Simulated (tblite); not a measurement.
# Geometry relaxation, with input and output: C2H7F3OSi2

System: C2H7F3OSi2, SMILES FC(F)(F)CO[SiH2][SiH3].
Method: GFN2-xTB geometry optimisation, gas phase (tblite 0.8.0).

It belongs to a series of runs on one base structure; here: S replaced by O.

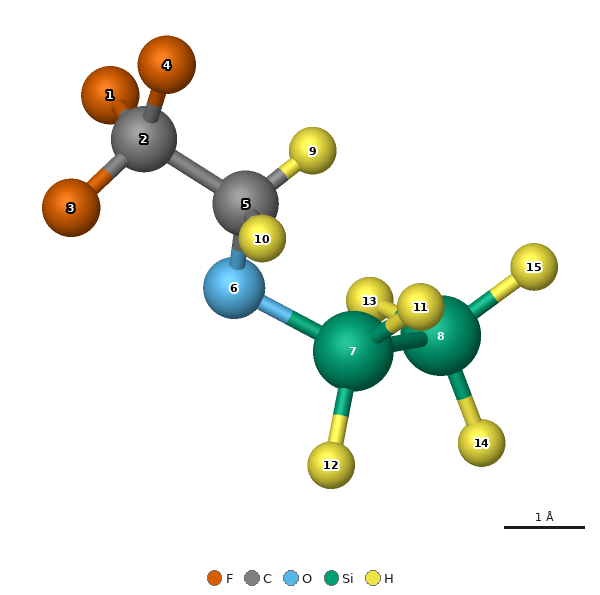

**Figure 1.** The structure as given in the input (ball-and-stick view, seen at a tilt; atoms are numbered from 1 in the order of the input). Bond lengths as drawn: C–C 1.53 Å, C–F 1.37 to 1.40 Å, C–H 1.11 to 1.13 Å, C–O 1.38 Å, H–Si 1.46 to 1.49 Å, O–Si 1.70 Å and Si–Si 2.21 Å.

Key numbers:

| quantity | value |
| --- | --- |
| outcome | converged |
| total energy | −806.1467 eV |
| hardware | 1 CPU thread, shared host |
| wall time | 3 s |
| peak memory | 0.18 GiB |

Input file:
```
{"job": {"kind": "relax", "xc": "GFN2-xTB", "basis": "xTB"}, "charge": 0, "multiplicity": 1}
F     -2.564300     0.893700     1.427100
C     -2.562600     0.724900     0.068800
F     -2.708100     1.907100    -0.621800
F     -3.575500    -0.116000    -0.395600
C     -1.257400     0.109900    -0.431500
O     -0.146200     0.887900    -0.157100
Si     1.197800     0.068300    -0.801300
Si     2.592100    -0.777300     0.693400
H     -1.164300    -0.933700    -0.075200
H     -1.362500     0.074800    -1.552100
H      0.695900    -1.044900    -1.627300
H      1.946200     1.057900    -1.608400
H      2.382800    -0.164100     2.013400
H      3.968100    -0.445000     0.232900
H      2.553700    -2.235600     0.801400
```

The first line tells a small driver script what to run in tblite; the rest is the geometry in Å.

Run as:
```bash
OMP_NUM_THREADS=1 python <driver script> task.json out
```

What the program printed:
```
step      E/eV     max force
  0    -805.17445    2.026
  1    -805.41078    1.381
  2    -805.57041    0.836
  3    -805.61062    0.692
  4    -805.68681    0.776
  5    -805.71855    0.674
  6    -805.76143    0.444
  7    -805.78751    0.364
  8    -805.81357    0.441
  9    -805.83476    0.418
 10    -805.85323    0.329
 11    -805.86879    0.294
 12    -805.88264    0.266
 13    -805.89242    0.240
 14    -805.89948    0.271
 15    -805.90606    0.308
 16    -805.91279    0.245
 17    -805.91974    0.220
 18    -805.92706    0.227
 19    -805.93521    0.355
 20    -805.94522    0.436
 21    -805.95609    0.389
 22    -805.96453    0.225
 23    -805.96942    0.128
 24    -805.97233    0.151
 25    -805.97491    0.153
 26    -805.97763    0.132
 27    -805.98061    0.129
 28    -805.98385    0.158
 29    -805.98703    0.161
 30    -805.98945    0.121
 31    -805.99094    0.114
 32    -805.99223    0.135
 33    -805.99404    0.173
 34    -805.99649    0.187
 35    -805.99920    0.147
 36    -806.00133    0.100
 37    -806.00276    0.113
 38    -806.00409    0.126
 39    -806.00591    0.126
 40    -806.00840    0.136
 41    -806.01107    0.126
 42    -806.01474    0.180
 43    -806.01948    0.206
 44    -806.02454    0.272
 45    -806.02035    0.440
 46    -806.03658    0.211
 47    -806.04290    0.161
 48    -806.05352    0.268
 49    -806.05773    0.188
 50    -806.06250    0.169
 51    -806.06583    0.144
 52    -806.06867    0.125
 53    -806.07403    0.167
 54    -806.07994    0.182
 55    -806.08602    0.241
 56    -806.09215    0.264
 57    -806.09718    0.345
 58    -806.10511    0.253
 59    -806.11051    0.155
 60    -806.11442    0.109
 61    -806.11613    0.120
 62    -806.11873    0.109
 63    -806.12202    0.103
 64    -806.12453    0.123
 65    -806.12647    0.139
 66    -806.12759    0.091
 67    -806.12838    0.093
 68    -806.12915    0.077
 69    -806.13016    0.078
 70    -806.13091    0.074
 71    -806.13149    0.061
 72    -806.13188    0.058
 73    -806.13224    0.067
 74    -806.13266    0.061
 75    -806.13304    0.042
 76    -806.13333    0.034
 77    -806.13358    0.046
 78    -806.13390    0.060
 79    -806.13426    0.063
 80    -806.13461    0.045
 81    -806.13493    0.049
 82    -806.13525    0.045
 83    -806.13561    0.049
 84    -806.13600    0.046
 85    -806.13640    0.051
 86    -806.13686    0.056
 87    -806.13743    0.055
 88    -806.13803    0.054
 89    -806.13846    0.039
 90    -806.13872    0.042
 91    -806.13899    0.052
 92    -806.13944    0.061
 93    -806.14015    0.075
 94    -806.14090    0.062
 95    -806.14137    0.040
 96    -806.14158    0.034
 97    -806.14172    0.037
 98    -806.14194    0.040
 99    -806.14223    0.047
100    -806.14260    0.066
101    -806.14301    0.054
102    -806.14347    0.047
103    -806.14384    0.038
104    -806.14406    0.030
105    -806.14415    0.022
106    -806.14423    0.027
107    -806.14438    0.031
108    -806.14450    0.029
109    -806.14461    0.023
110    -806.14469    0.021
111    -806.14476    0.023
112    -806.14484    0.028
113    -806.14494    0.025
114    -806.14508    0.022
115    -806.14525    0.029
116    -806.14544    0.031
117    -806.14567    0.039
118    -806.14590    0.039
119    -806.14611    0.029
120    -806.14626    0.036
121    -806.14639    0.034
122    -806.14649    0.027
123    -806.14657    0.021
124    -806.14662    0.014
125    -806.14664    0.016
126    -806.14666    0.010
127    -806.14668    0.010
```

Trajectory as extended XYZ (Å, eV, eV/Å), 7 of the 128 frames kept, from step=0 to step=127:
```
15
Properties=species:S:1:pos:R:3:forces:R:3 step=0 energy=-805.17445
F    -2.5643    0.8937    1.4271   -0.7410  -0.0260  -1.8850
C    -2.5626    0.7249    0.0688    0.4380  -0.0520  -0.8630
F    -2.7081    1.9071   -0.6218   -0.4630  -0.9020   1.4200
F    -3.5755   -0.1160   -0.3956    0.7750   1.2590   1.2730
C    -1.2574    0.1099   -0.4315   -0.2670  -0.1130  -0.9050
O    -0.1462    0.8879   -0.1571    0.6950  -1.2440  -0.4250
Si    1.1978    0.0683   -0.8013   -0.3620   1.2680  -0.6750
Si    2.5921   -0.7773    0.6934    1.1450  -0.1820   1.0920
H    -1.1643   -0.9337   -0.0752   -0.1900   0.4360   0.1160
H    -1.3625    0.0748   -1.5521   -0.3260  -0.1760   0.7590
H     0.6959   -1.0449   -1.6273    0.0100   0.2430  -0.2250
H     1.9462    1.0579   -1.6084   -0.5370  -0.1290  -0.0190
H     2.3828   -0.1641    2.0134    0.1550  -0.2030   0.0220
H     3.9681   -0.4450    0.2329   -0.3380  -0.1270   0.2030
H     2.5537   -2.2356    0.8014    0.0060  -0.0530   0.1130
15
Properties=species:S:1:pos:R:3:forces:R:3 step=21 energy=-805.95609
F    -2.4454    0.9417    1.3679    0.1110  -0.0590  -0.0120
C    -2.5284    0.7685    0.0473   -0.1320   0.1280  -0.0620
F    -2.6391    1.9809   -0.4986    0.0420   0.1060  -0.0290
F    -3.7043    0.1477   -0.1800    0.1280  -0.0250   0.0030
C    -1.3812   -0.0402   -0.5461    0.0530  -0.0840   0.0340
O    -0.1619    0.5315   -0.2826    0.1170   0.1780   0.0610
Si    1.2992    0.0899   -0.9067    0.1470   0.1110  -0.0730
Si    2.6708   -0.7214    0.7673    0.0520  -0.0110   0.1110
H    -1.4225   -1.0256   -0.0839   -0.1840  -0.3430   0.0100
H    -1.5618   -0.1261   -1.6247   -0.0820  -0.0220   0.0290
H     1.0630   -0.9555   -1.9200   -0.0530   0.0190  -0.0070
H     1.7016    1.2848   -1.6613   -0.0070  -0.0590   0.0790
H     2.4885   -0.2001    2.1281   -0.0830   0.0320  -0.0650
H     4.0899   -0.4863    0.4623   -0.1160   0.0070  -0.0770
H     2.5272   -2.1816    0.8980    0.0080   0.0210  -0.0020
15
Properties=species:S:1:pos:R:3:forces:R:3 step=42 energy=-806.01474
F    -2.1699    0.9549    1.3625   -0.0550  -0.1240   0.0450
C    -2.4017    0.7845    0.0587    0.1390   0.0000  -0.0080
F    -2.2959    1.9981   -0.4938    0.0080  -0.0340  -0.1550
F    -3.6847    0.4095   -0.0701    0.0560  -0.0100  -0.0210
C    -1.4428   -0.2378   -0.5623    0.0510   0.0110   0.0230
O    -0.1565    0.0797   -0.1895   -0.0390  -0.0980  -0.0260
Si    1.2885    0.0759   -0.9702   -0.0200  -0.0850   0.1570
Si    2.5948   -0.6767    0.7674    0.0440  -0.0120   0.0410
H    -1.7023   -1.2318   -0.1645   -0.0760   0.1190  -0.0010
H    -1.5787   -0.2511   -1.6512   -0.0480   0.1150   0.0730
H     1.1803   -0.7547   -2.1772   -0.0420  -0.0690  -0.0090
H     1.5614    1.4154   -1.4869   -0.0690   0.1360  -0.0530
H     2.2968   -0.0353    2.0513    0.0160   0.0330  -0.0090
H     3.9977   -0.4033    0.4484    0.0520  -0.0050   0.0140
H     2.5086   -2.1195    1.0442   -0.0150   0.0210  -0.0710
15
Properties=species:S:1:pos:R:3:forces:R:3 step=64 energy=-806.12453
F    -1.8532    0.8742    1.3324   -0.0460   0.0040   0.0280
C    -2.1491    0.7960    0.0331    0.0570  -0.0100   0.0060
F    -1.7396    1.9436   -0.5225    0.0230   0.0290  -0.0410
F    -3.4866    0.7786   -0.0680   -0.0100  -0.0040  -0.0130
C    -1.5155   -0.4292   -0.6210   -0.0150  -0.0290  -0.0010
O    -0.2119   -0.5622   -0.2067   -0.0160  -0.0130  -0.0100
Si    1.1487    0.0562   -0.8988   -0.0770  -0.0940  -0.0210
Si    2.5663   -0.5679    0.7924    0.0250  -0.0370  -0.0210
H    -2.0891   -1.3041   -0.2962   -0.0150  -0.0370   0.0100
H    -1.6017   -0.3203   -1.7079   -0.0320   0.0230   0.0030
H     1.2669   -0.5824   -2.2241    0.0100   0.0480   0.0170
H     0.9282    1.4720   -1.1962    0.0550   0.0920  -0.0310
H     2.2845    0.1527    2.0362    0.0390  -0.0200   0.0490
H     3.9621   -0.2935    0.4336   -0.0230   0.0190  -0.0150
H     2.4856   -2.0059    1.0803    0.0250   0.0280   0.0410
15
Properties=species:S:1:pos:R:3:forces:R:3 step=85 energy=-806.13640
F    -1.8927    0.8739    1.3246   -0.0320  -0.0170  -0.0130
C    -2.1450    0.8006    0.0156   -0.0160   0.0270  -0.0100
F    -1.6772    1.9321   -0.5288    0.0020  -0.0190  -0.0150
F    -3.4801    0.8289   -0.1337    0.0370   0.0150   0.0170
C    -1.5474   -0.4500   -0.6236   -0.0470   0.0200  -0.0040
O    -0.2426   -0.6153   -0.2307   -0.0040   0.0050   0.0320
Si    1.1255    0.0351   -0.8701    0.0110   0.0170  -0.0290
Si    2.5787   -0.5763    0.7991   -0.0080   0.0070  -0.0180
H    -2.1409   -1.3032   -0.2771   -0.0030  -0.0400   0.0090
H    -1.6580   -0.3480   -1.7097    0.0260  -0.0030  -0.0020
H     1.2664   -0.5241   -2.2273    0.0040  -0.0150   0.0220
H     0.9524    1.4711   -1.1176   -0.0050   0.0300   0.0130
H     2.3595    0.1406    2.0600   -0.0010  -0.0140   0.0000
H     3.9410   -0.2494    0.3672    0.0160  -0.0180  -0.0050
H     2.5561   -2.0077    1.1191    0.0200   0.0030   0.0040
15
Properties=species:S:1:pos:R:3:forces:R:3 step=106 energy=-806.14423
F    -2.1193    0.8983    1.3006    0.0020   0.0020  -0.0090
C    -2.2171    0.8160   -0.0284   -0.0120  -0.0070  -0.0010
F    -1.6871    1.9404   -0.5274   -0.0080  -0.0080   0.0040
F    -3.5268    0.8430   -0.3257    0.0220   0.0100  -0.0110
C    -1.5491   -0.4370   -0.5857    0.0000  -0.0030   0.0090
O    -0.2612   -0.5439   -0.1158    0.0070   0.0010   0.0040
Si    1.1120    0.0514   -0.8007   -0.0020   0.0000   0.0120
Si    2.6438   -0.6026    0.7790    0.0130   0.0070  -0.0070
H    -2.1342   -1.3000   -0.2467    0.0100   0.0030   0.0090
H    -1.5921   -0.3740   -1.6794   -0.0120  -0.0040   0.0030
H     1.1903   -0.5441   -2.1469    0.0060   0.0060  -0.0070
H     0.9779    1.4908   -1.0582   -0.0030   0.0030   0.0010
H     2.5114    0.0738    2.0731   -0.0160  -0.0090  -0.0030
H     3.9760   -0.2622    0.2695    0.0120   0.0040  -0.0070
H     2.6711   -2.0419    1.0595   -0.0190  -0.0050   0.0030
15
Properties=species:S:1:pos:R:3:forces:R:3 step=127 energy=-806.14668
F    -2.2192    0.9214    1.2814    0.0060   0.0010  -0.0020
C    -2.2294    0.8182   -0.0499    0.0010   0.0030   0.0010
F    -1.6615    1.9315   -0.5299   -0.0020  -0.0050  -0.0040
F    -3.5160    0.8481   -0.4339    0.0000  -0.0010   0.0020
C    -1.5389   -0.4485   -0.5446   -0.0020   0.0000   0.0010
O    -0.2453   -0.5137   -0.0838   -0.0060   0.0040  -0.0040
Si    1.1149    0.0863   -0.7901   -0.0050   0.0000  -0.0050
Si    2.6562   -0.6149    0.7587    0.0050  -0.0020  -0.0010
H    -2.1052   -1.3025   -0.1548   -0.0040   0.0000  -0.0020
H    -1.5946   -0.4426   -1.6398    0.0060  -0.0050   0.0020
H     1.1754   -0.4936   -2.1445   -0.0080   0.0050   0.0030
H     0.9812    1.5286   -1.0290    0.0040  -0.0010   0.0040
H     2.5295    0.0323    2.0679    0.0030  -0.0010   0.0020
H     3.9902   -0.2823    0.2482    0.0050   0.0010   0.0050
H     2.6585   -2.0605    1.0107   -0.0040   0.0030  -0.0020
```

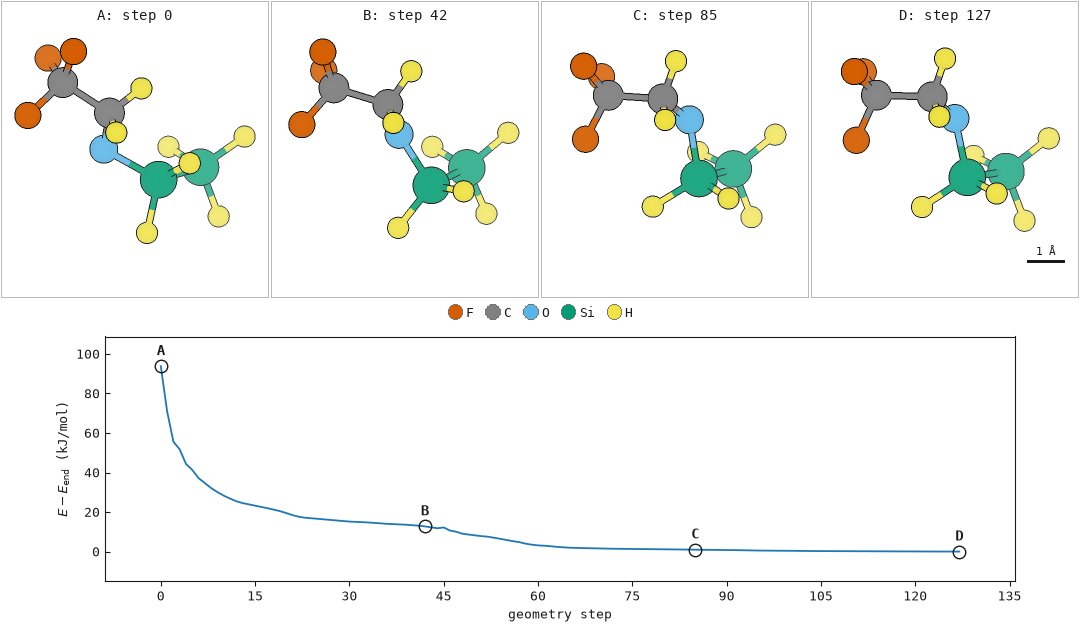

**Figure 2.** Frames of the relaxation (ball-and-stick view, seen at a tilt) above the curves, on which the letters mark them (steps are counted from 0).

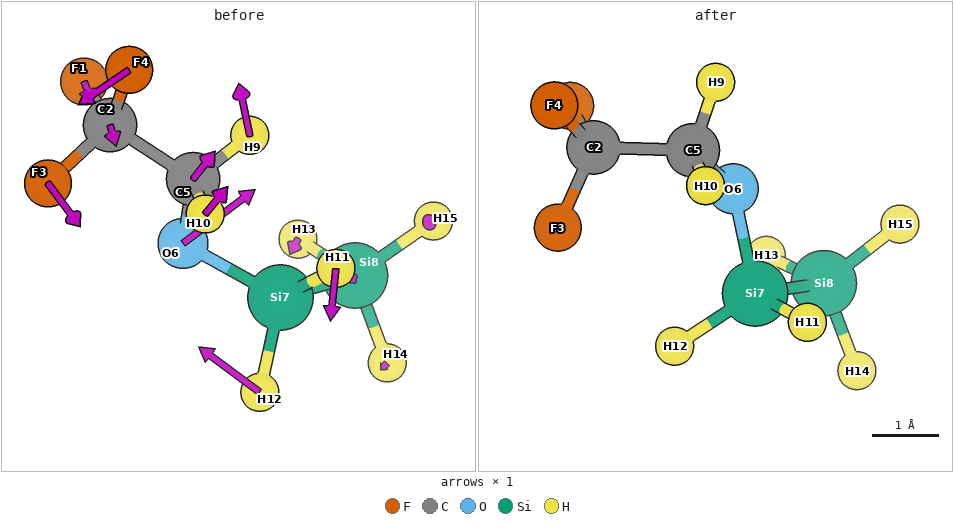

**Figure 3.** Before (left) and after (right) the relaxation, at one scale (ball-and-stick view, seen at a tilt). The pink arrows give the displacements, at true length. The energy falls by 93.8 kJ/mol in 127 geometry steps. The largest force component goes from 1.9 to 0.008 eV/Å. The atom that moves furthest after the best rigid fit is O6 (1.41 Å). Largest moves by element: O 1.41 Å, H 1.18 Å, F 1.05 Å, C 0.64 Å, Si 0.20 Å. Among the contacts that change: Si7–Si8 2.212 → 2.295 Å, O6–Si7 1.701 → 1.646 Å, C2–F4 1.396 → 1.343 Å, C2–F3 1.377 → 1.339 Å. Among the angles that change: C5–O6–Si7 106.8° → 128.1°, O6–Si7–Si8 115.2° → 98.9°, Si8–Si7–H11 107.7° → 118.2°. (Atoms are counted from 1 in the order of the input.)
